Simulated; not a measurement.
A series of calculations on C2H7AlBrF

**1. Relaxation**

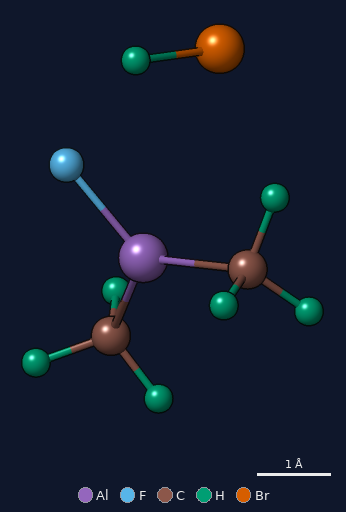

C$_{2}$H$_{7}$AlBrF, before the relaxation. A ball-and-stick model, seen from a free direction.

The run was meant to prepare an end point of a later path (reaction) calculation, from a guessed geometry; whether the relaxed structure still is that end point isn't judged here.

Method: RKS PBE0-D4/def2-SVP.

The input:
```yaml
crystal:
  periodic: [false, false, false]
  atoms:
    - { symbol: Al, position_ang: [0.031935, -0.156647, -0.181381] }
    - { symbol: F, position_ang: [0.037858, -0.323883, 1.502758] }
    - { symbol: C, position_ang: [1.790846, -0.121599, -1.00719] }
    - { symbol: H, position_ang: [2.208421, -1.136863, -1.12977] }
    - { symbol: H, position_ang: [1.776011, 0.342134, -2.006321] }
    - { symbol: H, position_ang: [2.507836, 0.440179, -0.384213] }
    - { symbol: C, position_ang: [-1.742886, -0.053018, -0.963982] }
    - { symbol: H, position_ang: [-2.378902, -0.906182, -0.668297] }
    - { symbol: H, position_ang: [-2.253015, 0.855907, -0.595177] }
    - { symbol: H, position_ang: [-1.737115, -0.006921, -2.064487] }
    - { symbol: Br, position_ang: [-0.065857, 3.092741, 1.377396] }
    - { symbol: H, position_ang: [0.002566, 1.730851, 2.008061] }
basis:
  gaussian: { orbitals: def2-SVP }
hamiltonian:
  xc: pbe0
  dispersion: d4
relax:
  f_tol: 0.03
  max_steps: 50
output:
  orbitals: {}
```

Launched with:
```bash
dft run input.yaml --threads 4 --pin off --max-ram 5120MiB --backend cpu --events-out ev --progress --plain --runs-dir out
```

Question: Where does the relaxation end?

Answer: The atom that moves furthest after the best rigid fit is Br11 (0.60 Å). Largest moves by element: Br 0.60 Å, H 0.59 Å, Al 0.26 Å, F 0.25 Å, C 0.10 Å. Some distances before and after: Al1–Br11 3.605 → 2.874 Å, Br11–H12 1.502 → 1.451 Å, Al1–F2 1.692 → 1.718 Å. New bonds form, among them: Al1–Br11 (3.61 → 2.87 Å). Among the angles between lasting bonds that change: C3–Al1–C7 130.9° → 128.0°, Al1–C7–H9 109.3° → 111.9°. Among other motions, groups turn about Al1–C7 by about 35°. Over 15 accepted moves (16 points after the start) the energy falls by 0.158 eV. Largest force component: 1.5 eV/Å at the start, 0.029 eV/Å at the end. The line search rejected the trial step at point 13 of the run, counted from 0. The forces were under the threshold at step 5 (counted from 0), but the run went on from there. Cost: 44 s on 4 threads of Arm Neoverse V1 (shared host), peak memory 0.34 GiB.

Final geometry:

```xyz
12

Al    0.0102    0.0735   -0.0727
F     0.0115   -0.1167    1.6343
C     1.7510   -0.0901   -0.9237
H     1.9696   -1.1439   -1.1687
H     1.8004    0.4755   -1.8684
H     2.5621    0.2681   -0.2704
C    -1.7432   -0.0209   -0.9084
H    -2.0375   -1.0731   -1.0728
H    -2.5231    0.4395   -0.2806
H    -1.7594    0.4755   -1.8924
Br    0.0792    2.7833    0.8812
H     0.0569    1.6861    1.8301
```

The end point in the same view:

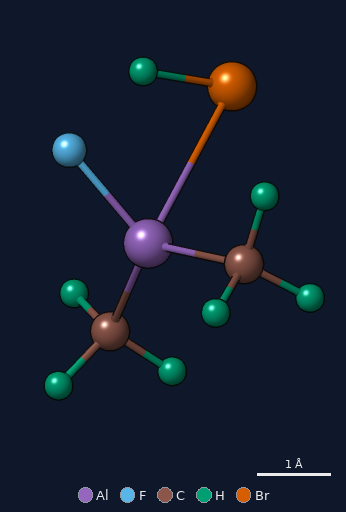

**2. Relaxation**

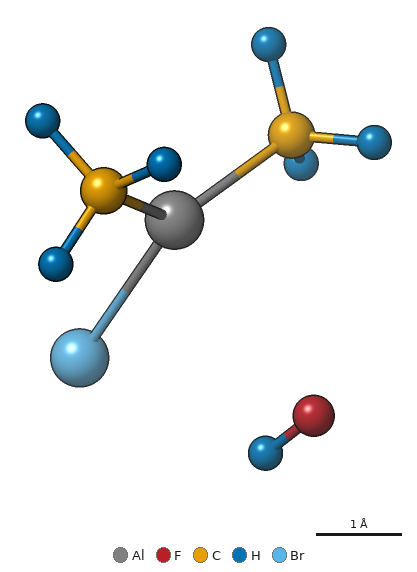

Starting structure of C₂H₇AlBrF. Style: ball-and-stick. Shown from a free direction.

The run was meant to prepare an end point of a later path (reaction) calculation, from a guessed geometry; whether the relaxed structure still is that end point isn't judged here.

Level of theory: RKS PBE0-D4/def2-SVP.

Input file:
```yaml
crystal:
  periodic: [false, false, false]
  atoms:
    - { symbol: Al, position_ang: [0.056582, 0.684245, -0.496016] }
    - { symbol: F, position_ang: [-0.145616, -0.113324, 2.263354] }
    - { symbol: C, position_ang: [1.788559, 0.026814, -1.075398] }
    - { symbol: H, position_ang: [1.849601, -1.074983, -1.098265] }
    - { symbol: H, position_ang: [1.961453, 0.389535, -2.107313] }
    - { symbol: H, position_ang: [2.608784, 0.416033, -0.450998] }
    - { symbol: C, position_ang: [-1.717879, 0.054904, -0.972774] }
    - { symbol: H, position_ang: [-1.941116, -0.935139, -0.534399] }
    - { symbol: H, position_ang: [-2.494793, 0.762485, -0.640557] }
    - { symbol: H, position_ang: [-1.792126, -0.045313, -2.071794] }
    - { symbol: Br, position_ang: [0.128118, 2.799124, 0.60701] }
    - { symbol: H, position_ang: [-0.123867, 0.792318, 2.464549] }
basis:
  gaussian: { orbitals: def2-SVP }
hamiltonian:
  xc: pbe0
  dispersion: d4
relax:
  f_tol: 0.03
  max_steps: 50
```

Command:
```bash
dft run input.yaml --threads 4 --pin off --max-ram 5120MiB --backend cpu --events-out ev --progress --plain --runs-dir out
```

**Predict the outcome.**

The largest move after the best rigid fit is that of F2, 0.61 Å. By element the largest moves are F 0.61 Å, H 0.60 Å, Al 0.25 Å, C 0.18 Å, Br 0.09 Å. Some distances before and after: Al1–F2 2.879 → 2.036 Å, Al1–H12 2.968 → 2.252 Å, Br11–H12 2.746 → 2.153 Å, F2–H12 0.928 → 0.970 Å. New bonds form, among them: Al1–F2 (2.88 → 2.04 Å). Among the angles between lasting bonds that change: Al1–C3–H5 107.8° → 110.5°. Among other motions, groups turn about Al1–C7 by about 25°. After 13 accepted moves (14 points after the start) the energy has fallen by 9.57 kcal/mol. Largest force component: 0.73 eV/Å at the start, 0.016 eV/Å at the end. The line search rejected the trial step at point 13 of the run, counted from 0. The forces were under the threshold at step 8 (counted from 0), but the run went on from there.

Step by step:

```tsv
step	E − E(0), kcal/mol	largest force component, eV/Å	note
0	0.00	0.7313	
1	-3.19	0.4258	
2	-6.31	0.5245	
3	-8.65	0.4166	
4	-9.15	0.1807	
5	-9.20	0.2717	
6	-9.20	0.5472	
7	-9.43	0.2914	
8	-9.52	0.0238	
9	-9.54	0.0624	
10	-9.55	0.0478	
11	-9.56	0.0354	
12	-9.56	0.0292	
13	-9.56	0.0539	rejected
14	-9.57	0.0163
```

Final geometry:

```xyz
12

Al    0.0189    0.5695   -0.2722
F     0.0116    0.0873    1.7059
C     1.7550   -0.0289   -0.9112
H     1.8055   -1.1273   -0.9964
H     1.9591    0.3815   -1.9147
H     2.5757    0.2995   -0.2542
C    -1.7370    0.0276   -0.9075
H    -1.8356   -1.0706   -0.9490
H    -2.5484    0.4181   -0.2726
H    -1.9132    0.4050   -1.9295
Br    0.0575    2.7645    0.6567
H     0.0286    1.0306    1.9322
```

After the run, drawn alike:

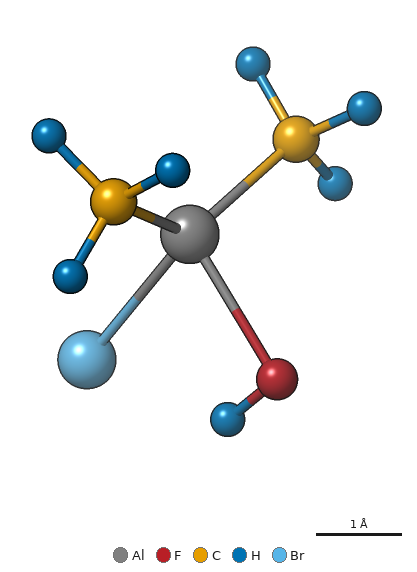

Limits of the set-up: the start holds two separate molecules, 2.7 Å apart at their closest, whose relative position is a soft coordinate.

**3. Path**

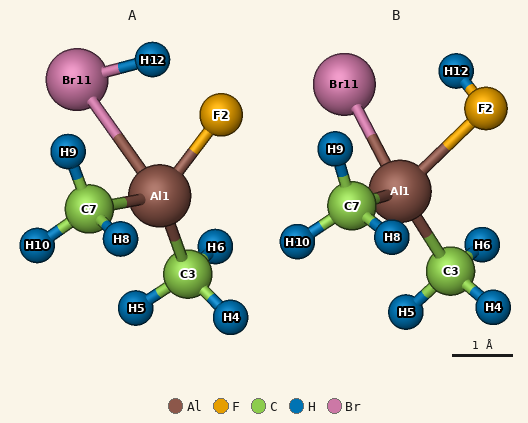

The two relaxed end points of a path for C$_{2}$H$_{7}$AlBrF. A ball-and-stick model, seen from a free direction.

Level of theory: RKS PBE0-D4/def2-SVP.

Run with 7 movable images; climbing image; force threshold 0.05 eV/Å; iteration limit 60.

Start:
```xyz
12

Al    0.0088    0.0757   -0.0707
F     0.0062   -0.1007    1.6377
C     1.7505   -0.1013   -0.9170
H     1.9656   -1.1579   -1.1532
H     1.8039    0.4565   -1.8662
H     2.5618    0.2591   -0.2652
C    -1.7434   -0.0189   -0.9091
H    -2.0413   -1.0712   -1.0656
H    -2.5227    0.4496   -0.2865
H    -1.7558    0.4696   -1.8971
Br    0.0862    2.7929    0.8613
H     0.0580    1.7034    1.8190
```

End:
```xyz
12

Al    0.0213    0.5697   -0.2734
F     0.0126    0.0964    1.7069
C     1.7510   -0.0469   -0.9122
H     1.7917   -1.1460   -0.9926
H     1.9573    0.3573   -1.9178
H     2.5756    0.2772   -0.2579
C    -1.7403    0.0407   -0.9037
H    -1.8487   -1.0568   -0.9402
H    -2.5473    0.4411   -0.2693
H    -1.9147    0.4151   -1.9271
Br    0.0808    2.7685    0.6457
H     0.0383    1.0405    1.9289
```

What barrier does the band find between them, and by what path?

Answer. The highest point, image 3, lies 0.040 eV above the start and 0.216 eV above the end; the end is at −0.176 eV relative to the start. A hydrogen atom shifts from one atom to another. Breaking: Br11–H12 (1.45 → 1.58 at the top → 2.15 Å). Forming: F2–H12 (1.81 → 1.34 at the top → 0.97 Å). The band is converged. At the top, the vibrational analysis gives one imaginary mode (317i cm⁻¹), as a transition state must have.

Energies of the converged images:

```
image  path (Å)  E (eV)
    0      0.00   0.000
    1      0.16   0.004
    2      0.32   0.022
    3      0.48   0.040
    4      0.63   0.004
    5      0.78  -0.082
    6      0.93  -0.146
    7      1.08  -0.171
    8      1.22  -0.176
```

The geometry at the top of the path:

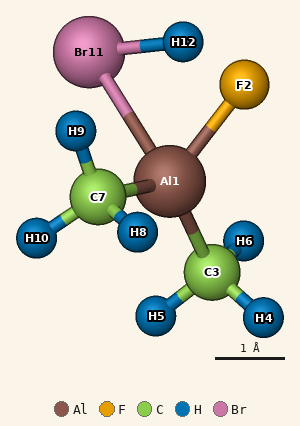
